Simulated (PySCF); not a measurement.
**C6H5F: core binding energies at several levels of theory**

How much do the core binding energies of C6H5F (`C#C[C@H]1[C@H]2[C@H](F)[C@@H]12`) depend on the level of theory, and what does each level cost?

Programs: PySCF 2.14.0, with density-fitted response routines of our own. Each step states its level of theory. These are calculated values for one molecule in the gas phase, unless marked as measured. Atoms count from 0, in the outputs and in this text.

### 1 The molecule as given

12 atoms, charge 0, multiplicity 1; geometry from: GFN2-xTB. The atoms were then displaced at random by about 0.01 Å, so the start is not that level's minimum.

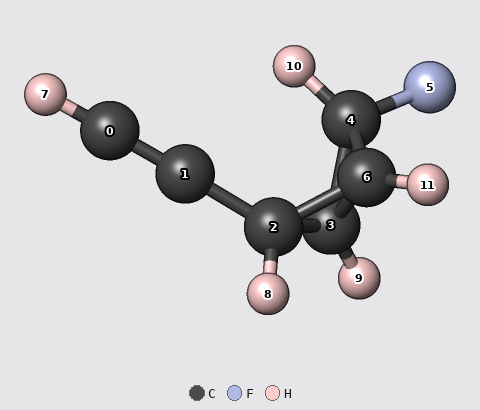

The starting geometry (carbon dark grey, fluorine light blue, hydrogen pink), atoms numbered; sticks join atoms by distance.

### 2 Relaxing the molecule at PBE0-D3(BJ)/def2-SVP

The job: settings as JSON, then the geometry in Å.

```
{"job": {"xc": "PBE0", "basis": "def2-SVP", "d3": "d3bj", "grid": 1, "shake": 0.01, "kind": "geom"}, "charge": 0, "multiplicity": 1}
C      1.976480     0.831400     1.511080
C      1.174260     0.790550     0.594490
C      0.242950     0.744020    -0.513960
C     -0.162540    -0.562680    -1.084060
C     -0.820600    -1.085780     0.162640
F     -1.779740    -2.036180     0.037710
C     -1.146950     0.284810    -0.318740
H      2.652400     0.917920     2.297690
H      0.413620     1.559670    -1.197100
H     -0.163390    -0.968310    -2.059940
H     -0.257940    -1.253310     1.091200
H     -2.088870     0.749610    -0.530040
```

The run is started by

```bash
$ OMP_NUM_THREADS=1 python probes_run.py task.json out
```

The driver reads the jobs from task.json and runs them one after another.

Standard output:

```text
step   0  E = -330.71774289  max force = 0.033726
step   1  E = -330.72178213  max force = 0.010335
step   2  E = -330.72210255  max force = 0.004562
step   3  E = -330.72231490  max force = 0.004558
step   4  E = -330.72238820  max force = 0.001424
step   5  E = -330.72240062  max force = 0.000360
optimisation converged
```

Run time: 58 s. Hardware: 1 thread of Arm Neoverse N1, shared host; peak memory 0.52 GiB.

The steps of the relaxation:

```tsv
step	energy from step 0 (eV)	largest force component (eV/Å)
0	0.0000	1.7343
1	-0.1099	0.5314
2	-0.1186	0.2346
3	-0.1244	0.2344
4	-0.1264	0.0732
5	-0.1267	0.0185
```

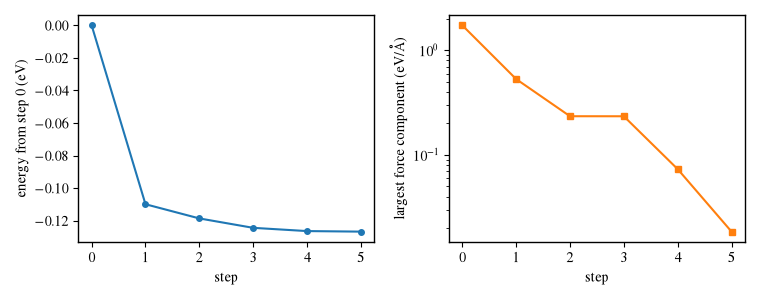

Energy and largest force along the relaxation.

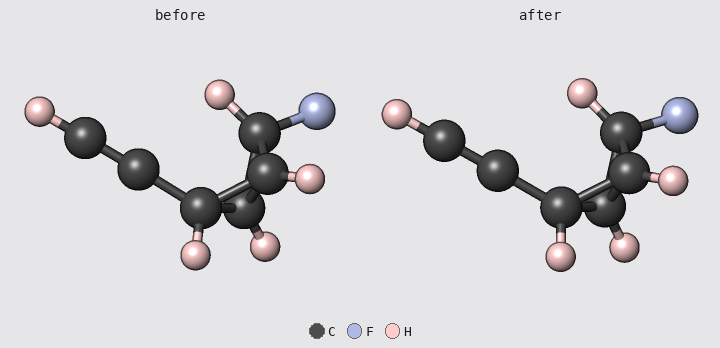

Before and after, at one scale.

Close pairs (by a distance rule), those that changed most:

```tsv
bond	before (Å)	after (Å)	change (Å)
C0–H7	1.041	1.074	+0.033
C3–H9	1.057	1.089	+0.032
C3–C6	1.508	1.485	-0.023
C2–C6	1.477	1.497	+0.020
C3–C4	1.504	1.484	-0.020
C2–H8	1.078	1.097	+0.020
C6–H11	1.071	1.089	+0.017
C2–C3	1.482	1.497	+0.015
```

The final coordinates are the input of the step that follows.

```tsv
at the end point	value
point group (found at 0.08 Å tolerance)	Cs
rotational constants (GHz, main isotopes)	7.012, 1.718, 1.527
dipole moment (D)	1.21
```

### 3 Core holes by ΔSCF: SCAN, X2C

The job: settings as JSON, then the geometry in Å.

```
{"job": {"kind": "xps"}, "charge": 0, "multiplicity": 1}
C      1.980458     0.981319     1.522176
C      1.189133     0.859104     0.612969
C      0.253011     0.727378    -0.486856
C     -0.162566    -0.599510    -1.041004
C     -0.824458    -1.134466     0.174437
F     -1.777734    -2.069601    -0.044871
C     -1.147711     0.232713    -0.304493
H      2.683070     1.087311     2.327800
H      0.354140     1.515452    -1.243573
H     -0.123984    -0.988525    -2.057167
H     -0.282162    -1.320674     1.111967
H     -2.100742     0.681044    -0.580747
```

Method: delta-SCF UKS SCAN, pcX-2 on the ionised atom, pcseg-1 elsewhere, spin-free X2C.

Standard output:

```text
ground state, core basis on atom 0 (C), 154 functions
  cycle   1  E = -331.24550889  |g| = 5.40e-01
  cycle   2  E = -331.21613661  |g| = 6.87e-01
  cycle   3  E = -331.30739272  |g| = 1.11e-01
  cycle   4  E = -331.30934034  |g| = 3.66e-02
  cycle   5  E = -331.30958315  |g| = 1.56e-02
  cycle   6  E = -331.30963209  |g| = 7.20e-03
  cycle   7  E = -331.30964440  |g| = 1.79e-03
  cycle   8  E = -331.30964614  |g| = 3.06e-04
  E(ground) = -331.31802779 Eh
hole in C 1s of atom 0
  cycle   1  E = -320.06573269  |g| = 1.50e+00
  cycle   2  E = -316.94899697  |g| = 2.51e+00
  cycle   3  E = -320.26858081  |g| = 8.09e-01
  cycle   4  E = -320.49311566  |g| = 5.67e-01
  cycle   5  E = -320.59352368  |g| = 3.22e-01
  cycle   6  E = -320.64111515  |g| = 6.12e-02
  cycle   7  E = -320.64310037  |g| = 2.65e-02
  cycle   8  E = -320.64352043  |g| = 1.44e-02
  cycle   9  E = -320.64375542  |g| = 7.62e-03
  cycle  10  E = -320.64387898  |g| = 5.31e-03
  cycle  11  E = -320.64393092  |g| = 2.57e-03
  cycle  12  E = -320.64393895  |g| = 1.06e-03
  cycle  13  E = -320.64393950  |g| = 5.30e-04
  cycle  14  E = -320.64393943  |g| = 1.73e-04
  E(ion) = -320.65140053 Eh   <S^2> = 0.8331   hole on atom = 1.000   binding energy = 290.254 eV
ground state, core basis on atom 1 (C), 154 functions
  cycle   1  E = -331.30975817  |g| = 6.49e-02
  cycle   2  E = -331.30792311  |g| = 8.99e-02
  cycle   3  E = -331.30940940  |g| = 4.92e-02
  cycle   4  E = -331.31002500  |g| = 9.49e-03
  cycle   5  E = -331.31004759  |g| = 1.20e-03
  cycle   6  E = -331.31004794  |g| = 3.03e-04
  E(ground) = -331.31874273 Eh
hole in C 1s of atom 1
  cycle   1  E = -320.05641959  |g| = 1.51e+00
  cycle   2  E = -318.16640757  |g| = 2.33e+00
  cycle   3  E = -320.41971718  |g| = 6.56e-01
  cycle   4  E = -320.57559972  |g| = 3.52e-01
  cycle   5  E = -320.61172956  |g| = 1.65e-01
  cycle   6  E = -320.62092623  |g| = 7.39e-02
  cycle   7  E = -320.62407032  |g| = 2.71e-02
  cycle   8  E = -320.62471534  |g| = 1.58e-02
  cycle   9  E = -320.62523734  |g| = 1.04e-02
  cycle  10  E = -320.62557309  |g| = 7.20e-03
  cycle  11  E = -320.62565251  |g| = 3.12e-03
  cycle  12  E = -320.62566354  |g| = 1.70e-03
  cycle  13  E = -320.62566851  |g| = 9.06e-04
  cycle  14  E = -320.62566955  |g| = 4.79e-04
  E(ion) = -320.63336827 Eh   <S^2> = 0.8711   hole on atom = 1.000   binding energy = 290.764 eV
ground state, core basis on atom 2 (C), 154 functions
  cycle   1  E = -331.30769016  |g| = 6.06e-02
  cycle   2  E = -331.30699535  |g| = 5.64e-02
  cycle   3  E = -331.30691185  |g| = 5.87e-02
  cycle   4  E = -331.30781921  |g| = 8.86e-03
  cycle   5  E = -331.30783883  |g| = 8.53e-04
  cycle   6  E = -331.30783861  |g| = 2.31e-04
  E(ground) = -331.31563155 Eh
hole in C 1s of atom 2
  cycle   1  E = -320.00099541  |g| = 1.52e+00
  cycle   2  E = -318.76561901  |g| = 2.16e+00
  cycle   3  E = -320.31305821  |g| = 7.21e-01
  cycle   4  E = -320.41940884  |g| = 5.27e-01
  cycle   5  E = -320.56333411  |g| = 1.25e-01
  cycle   6  E = -320.56947258  |g| = 5.14e-02
  cycle   7  E = -320.57034270  |g| = 1.49e-02
  cycle   8  E = -320.57044122  |g| = 6.51e-03
  cycle   9  E = -320.57047774  |g| = 2.92e-03
  cycle  10  E = -320.57049498  |g| = 2.09e-03
  cycle  11  E = -320.57050979  |g| = 1.34e-03
  cycle  12  E = -320.57051929  |g| = 9.53e-04
  cycle  13  E = -320.57052544  |g| = 6.08e-04
  cycle  14  E = -320.57052718  |g| = 3.42e-04
  E(ion) = -320.57785130 Eh   <S^2> = 0.7755   hole on atom = 1.000   binding energy = 292.190 eV
ground state, core basis on atom 3 (C), 154 functions
  cycle   1  E = -331.30846902  |g| = 5.84e-02
  cycle   2  E = -331.30843326  |g| = 2.12e-02
  cycle   3  E = -331.30840603  |g| = 2.36e-02
  cycle   4  E = -331.30853245  |g| = 5.09e-03
  cycle   5  E = -331.30853791  |g| = 1.64e-03
  cycle   6  E = -331.30853926  |g| = 3.98e-04
  E(ground) = -331.31681310 Eh
hole in C 1s of atom 3
  cycle   1  E = -320.02452002  |g| = 1.52e+00
  cycle   2  E = -318.61112330  |g| = 2.26e+00
  cycle   3  E = -320.45324846  |g| = 5.61e-01
  cycle   4  E = -320.43652223  |g| = 5.60e-01
  cycle   5  E = -320.59132387  |g| = 1.68e-01
  cycle   6  E = -320.60463641  |g| = 5.26e-02
  cycle   7  E = -320.60568110  |g| = 1.60e-02
  cycle   8  E = -320.60578987  |g| = 6.78e-03
  cycle   9  E = -320.60581744  |g| = 3.20e-03
  cycle  10  E = -320.60582730  |g| = 1.87e-03
  cycle  11  E = -320.60583149  |g| = 9.34e-04
  cycle  12  E = -320.60583496  |g| = 6.46e-04
  cycle  13  E = -320.60583624  |g| = 4.77e-04
  E(ion) = -320.61321433 Eh   <S^2> = 0.7766   hole on atom = 1.000   binding energy = 291.260 eV
ground state, core basis on atom 4 (C), 154 functions
  cycle   1  E = -331.31120129  |g| = 5.84e-02
  cycle   2  E = -331.31112633  |g| = 2.56e-02
  cycle   3  E = -331.31104443  |g| = 3.16e-02
  cycle   4  E = -331.31125958  |g| = 8.05e-03
  cycle   5  E = -331.31127374  |g| = 1.76e-03
  cycle   6  E = -331.31127565  |g| = 3.82e-04
  E(ground) = -331.31884003 Eh
hole in C 1s of atom 4
  cycle   1  E = -319.96446142  |g| = 1.51e+00
  cycle   2  E = -316.23071052  |g| = 2.86e+00
  cycle   3  E = -320.02594141  |g| = 1.03e+00
  cycle   4  E = -320.44551780  |g| = 4.80e-01
  cycle   5  E = -320.51369193  |g| = 1.78e-01
  cycle   6  E = -320.52273787  |g| = 6.47e-02
  cycle   7  E = -320.52429929  |g| = 3.67e-02
  cycle   8  E = -320.52495137  |g| = 1.41e-02
  cycle   9  E = -320.52505303  |g| = 4.45e-03
  cycle  10  E = -320.52506423  |g| = 1.49e-03
  cycle  11  E = -320.52506664  |g| = 5.65e-04
  cycle  12  E = -320.52506691  |g| = 2.77e-04
  E(ion) = -320.53285371 Eh   <S^2> = 0.7724   hole on atom = 1.000   binding energy = 293.502 eV
ground state, core basis on atom 5 (F), 154 functions
  cycle   1  E = -331.35090981  |g| = 1.17e-01
  cycle   2  E = -331.35051480  |g| = 6.40e-02
  cycle   3  E = -331.35050019  |g| = 6.54e-02
  cycle   4  E = -331.35110428  |g| = 3.42e-03
  cycle   5  E = -331.35110828  |g| = 1.31e-03
  cycle   6  E = -331.35110869  |g| = 4.75e-04
  E(ground) = -331.36074312 Eh
hole in F 1s of atom 5
  cycle   1  E = -304.99219013  |g| = 2.58e+00
  cycle   2  E = -303.08682753  |g| = 2.62e+00
  cycle   3  E = -304.89819101  |g| = 1.28e+00
  cycle   4  E = -305.83434897  |g| = 3.59e-01
  cycle   5  E = -305.80208814  |g| = 3.84e-01
  cycle   6  E = -305.87175743  |g| = 1.53e-01
  cycle   7  E = -305.88319697  |g| = 3.05e-02
  cycle   8  E = -305.88361743  |g| = 7.59e-03
  cycle   9  E = -305.88364163  |g| = 2.78e-03
  cycle  10  E = -305.88364571  |g| = 8.52e-04
  cycle  11  E = -305.88364625  |g| = 2.88e-04
  E(ion) = -305.89917347 Eh   <S^2> = 0.7569   hole on atom = 1.000   binding energy = 692.845 eV
```

It took 84 s on 1 thread of Arm Neoverse N1, shared host; peak memory 0.6 GiB.

Binding energies by hole, beside the orbital energy of the ground state; the difference holds orbital relaxation and, for a density functional, its self-interaction error:

```tsv
hole	stands for	environment	ΔSCF (eV)	−ε (eV)	⟨S²⟩
C1s on C0	C0	terminal alkyne carbon	290.25	273.6	0.833
C1s on C1	C1	alkyne carbon	290.76 (doubtful)	273.9	0.871
C1s on C2	C2	three-membered-ring carbon	292.19	275.3	0.776
C1s on C3	C3, C6	three-membered-ring carbon	291.26	274.7	0.777
C1s on C4	C4	three-membered-ring carbon bearing a halogen	293.50	276.4	0.772
F1s on F5	F5	fluorine on an sp3 carbon	692.84	666.9	0.757
```

Each hole run stands for the others of its class of like atoms.

Doubtful: the ion did not converge, its hole moved, or its ⟨S²⟩ is well above 0.75.

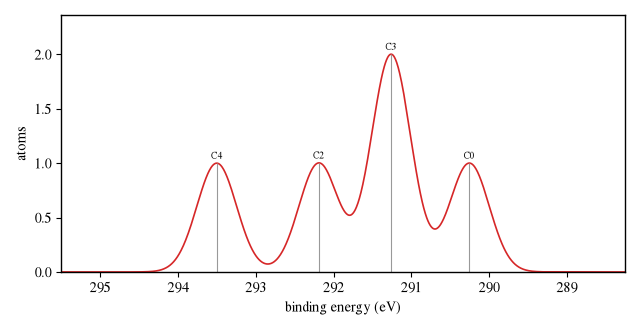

The C1s photoelectron lines, weighted by the number of atoms. Only 5 of the 6 C atoms are covered by sound results. Lines are broadened to a width of 0.60 eV (Gaussian).

### 4 Core-electron binding energies: B3LYP, X2C

The job, as its differences from that of step 3:

```diff
@@ -1,2 +1,2 @@
-{"job": {"kind": "xps"}, "charge": 0, "multiplicity": 1}
+{"job": {"kind": "xps", "xc": "B3LYP"}, "charge": 0, "multiplicity": 1}
 C      1.980458     0.981319     1.522176
```

Level: delta-SCF UKS B3LYP, pcX-2 on the ionised atom, pcseg-1 elsewhere, spin-free X2C.

Standard output:

```text
ground state, core basis on atom 0 (C), 154 functions
  cycle   1  E = -331.40259170  |g| = 5.12e-01
  cycle   2  E = -331.37809387  |g| = 6.51e-01
  cycle   3  E = -331.45475165  |g| = 1.16e-01
  cycle   4  E = -331.45687558  |g| = 6.06e-02
  cycle   5  E = -331.45769094  |g| = 2.28e-02
  cycle   6  E = -331.45780862  |g| = 2.78e-03
  cycle   7  E = -331.45781090  |g| = 1.04e-03
  cycle   8  E = -331.45780958  |g| = 9.87e-05
  E(ground) = -331.45739832 Eh
hole in C 1s of atom 0
  cycle   1  E = -320.21598166  |g| = 1.51e+00
  cycle   2  E = -319.06545289  |g| = 2.03e+00
  cycle   3  E = -320.64274680  |g| = 5.22e-01
  cycle   4  E = -320.74370986  |g| = 2.79e-01
  cycle   5  E = -320.78111658  |g| = 7.38e-02
  cycle   6  E = -320.78325638  |g| = 3.01e-02
  cycle   7  E = -320.78362968  |g| = 6.38e-03
  cycle   8  E = -320.78367632  |g| = 4.81e-03
  cycle   9  E = -320.78370746  |g| = 2.45e-03
  cycle  10  E = -320.78372100  |g| = 1.48e-03
  cycle  11  E = -320.78372307  |g| = 4.08e-04
  E(ion) = -320.78329843 Eh   <S^2> = 0.7795   hole on atom = 1.000   binding energy = 290.457 eV
ground state, core basis on atom 1 (C), 154 functions
  cycle   1  E = -331.45810501  |g| = 4.59e-02
  cycle   2  E = -331.45766926  |g| = 4.72e-02
  cycle   3  E = -331.45795286  |g| = 3.26e-02
  cycle   4  E = -331.45821267  |g| = 4.26e-03
  cycle   5  E = -331.45821847  |g| = 4.42e-04
  E(ground) = -331.45782356 Eh
hole in C 1s of atom 1
  cycle   1  E = -320.20807660  |g| = 1.52e+00
  cycle   2  E = -319.20361290  |g| = 2.03e+00
  cycle   3  E = -320.53216523  |g| = 7.25e-01
  cycle   4  E = -320.71689091  |g| = 2.99e-01
  cycle   5  E = -320.76182325  |g| = 8.06e-02
  cycle   6  E = -320.76535713  |g| = 1.97e-02
  cycle   7  E = -320.76560167  |g| = 7.58e-03
  cycle   8  E = -320.76566670  |g| = 4.34e-03
  cycle   9  E = -320.76571412  |g| = 2.68e-03
  cycle  10  E = -320.76573588  |g| = 1.27e-03
  cycle  11  E = -320.76573787  |g| = 2.90e-04
  E(ion) = -320.76533789 Eh   <S^2> = 0.7867   hole on atom = 1.000   binding energy = 290.957 eV
ground state, core basis on atom 2 (C), 154 functions
  cycle   1  E = -331.45499273  |g| = 4.36e-02
  cycle   2  E = -331.45496339  |g| = 2.06e-02
  cycle   3  E = -331.45500418  |g| = 1.55e-02
  cycle   4  E = -331.45505458  |g| = 4.06e-03
  cycle   5  E = -331.45505959  |g| = 6.87e-04
  cycle   6  E = -331.45505930  |g| = 1.15e-04
  E(ground) = -331.45475172 Eh
hole in C 1s of atom 2
  cycle   1  E = -320.15451949  |g| = 1.53e+00
  cycle   2  E = -319.26855005  |g| = 1.99e+00
  cycle   3  E = -320.56817209  |g| = 5.57e-01
  cycle   4  E = -320.61956425  |g| = 4.35e-01
  cycle   5  E = -320.71362018  |g| = 6.87e-02
  cycle   6  E = -320.71557027  |g| = 2.26e-02
  cycle   7  E = -320.71574477  |g| = 5.91e-03
  cycle   8  E = -320.71575846  |g| = 1.82e-03
  cycle   9  E = -320.71576189  |g| = 7.66e-04
  cycle  10  E = -320.71576238  |g| = 3.73e-04
  E(ion) = -320.71552067 Eh   <S^2> = 0.7602   hole on atom = 1.000   binding energy = 292.229 eV
ground state, core basis on atom 3 (C), 154 functions
  cycle   1  E = -331.45581260  |g| = 4.45e-02
  cycle   2  E = -331.45573468  |g| = 2.59e-02
  cycle   3  E = -331.45580111  |g| = 1.95e-02
  cycle   4  E = -331.45588658  |g| = 4.36e-03
  cycle   5  E = -331.45589115  |g| = 7.78e-04
  cycle   6  E = -331.45589073  |g| = 2.00e-04
  E(ground) = -331.45546672 Eh
hole in C 1s of atom 3
  cycle   1  E = -320.17608977  |g| = 1.53e+00
  cycle   2  E = -319.12809060  |g| = 2.10e+00
  cycle   3  E = -320.66897275  |g| = 4.18e-01
  cycle   4  E = -320.67955132  |g| = 3.74e-01
  cycle   5  E = -320.74365625  |g| = 1.07e-01
  cycle   6  E = -320.74895341  |g| = 2.84e-02
  cycle   7  E = -320.74927033  |g| = 6.00e-03
  cycle   8  E = -320.74928653  |g| = 2.19e-03
  cycle   9  E = -320.74928965  |g| = 1.01e-03
  cycle  10  E = -320.74929062  |g| = 4.66e-04
  E(ion) = -320.74894277 Eh   <S^2> = 0.7621   hole on atom = 1.000   binding energy = 291.339 eV
ground state, core basis on atom 4 (C), 154 functions
  cycle   1  E = -331.45846675  |g| = 4.76e-02
  cycle   2  E = -331.45835878  |g| = 3.54e-02
  cycle   3  E = -331.45854190  |g| = 1.71e-02
  cycle   4  E = -331.45859512  |g| = 2.56e-03
  cycle   5  E = -331.45859674  |g| = 4.39e-04
  E(ground) = -331.45849168 Eh
hole in C 1s of atom 4
  cycle   1  E = -320.11541649  |g| = 1.52e+00
  cycle   2  E = -316.74620072  |g| = 2.75e+00
  cycle   3  E = -320.32516358  |g| = 8.58e-01
  cycle   4  E = -320.61223809  |g| = 4.06e-01
  cycle   5  E = -320.66489751  |g| = 1.25e-01
  cycle   6  E = -320.66914440  |g| = 4.99e-02
  cycle   7  E = -320.67015478  |g| = 2.48e-02
  cycle   8  E = -320.67046521  |g| = 5.14e-03
  cycle   9  E = -320.67047895  |g| = 2.13e-03
  cycle  10  E = -320.67048081  |g| = 6.09e-04
  cycle  11  E = -320.67048114  |g| = 1.93e-04
  E(ion) = -320.67038745 Eh   <S^2> = 0.7615   hole on atom = 1.000   binding energy = 293.559 eV
ground state, core basis on atom 5 (F), 154 functions
  cycle   1  E = -331.50488698  |g| = 8.51e-02
  cycle   2  E = -331.50457703  |g| = 6.02e-02
  cycle   3  E = -331.50488720  |g| = 3.83e-02
  cycle   4  E = -331.50509321  |g| = 4.35e-03
  cycle   5  E = -331.50509798  |g| = 1.02e-03
  cycle   6  E = -331.50509747  |g| = 1.59e-04
  E(ground) = -331.50447130 Eh
hole in F 1s of atom 5
  cycle   1  E = -305.15818787  |g| = 2.60e+00
  cycle   2  E = -303.33133191  |g| = 2.62e+00
  cycle   3  E = -305.31655289  |g| = 1.13e+00
  cycle   4  E = -306.02422618  |g| = 3.07e-01
  cycle   5  E = -306.02368221  |g| = 2.48e-01
  cycle   6  E = -306.04969231  |g| = 1.12e-01
  cycle   7  E = -306.05559391  |g| = 1.94e-02
  cycle   8  E = -306.05576091  |g| = 4.43e-03
  cycle   9  E = -306.05576925  |g| = 1.37e-03
  cycle  10  E = -306.05577065  |g| = 2.60e-04
  E(ion) = -306.05527786 Eh   <S^2> = 0.7547   hole on atom = 1.000   binding energy = 692.508 eV
```

It took 94 s on 1 thread of Arm Neoverse N1, shared host; peak memory 0.62 GiB.

Binding energies by hole, beside the orbital energy of the ground state; the difference holds orbital relaxation and, for a density functional, its self-interaction error:

```tsv
hole	stands for	environment	ΔSCF (eV)	−ε (eV)	⟨S²⟩
C1s on C0	C0	terminal alkyne carbon	290.46	277.0	0.779
C1s on C1	C1	alkyne carbon	290.96	277.2	0.787
C1s on C2	C2	three-membered-ring carbon	292.23	278.6	0.760
C1s on C3	C3, C6	three-membered-ring carbon	291.34	278.0	0.762
C1s on C4	C4	three-membered-ring carbon bearing a halogen	293.56	279.8	0.761
F1s on F5	F5	fluorine on an sp3 carbon	692.51	672.2	0.755
```

Each hole run stands for the others of its class of like atoms.

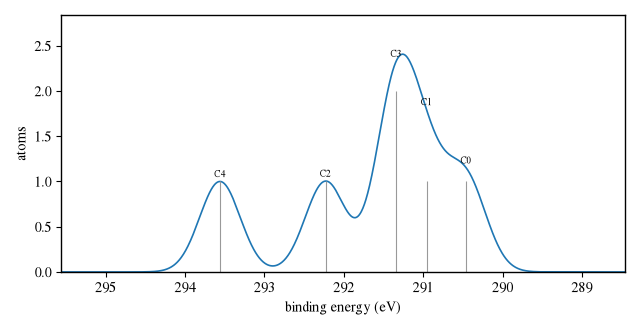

The C1s photoelectron lines, weighted by the number of atoms. Lines are broadened to a width of 0.60 eV (Gaussian).

(Continued in part 2 of 4.)
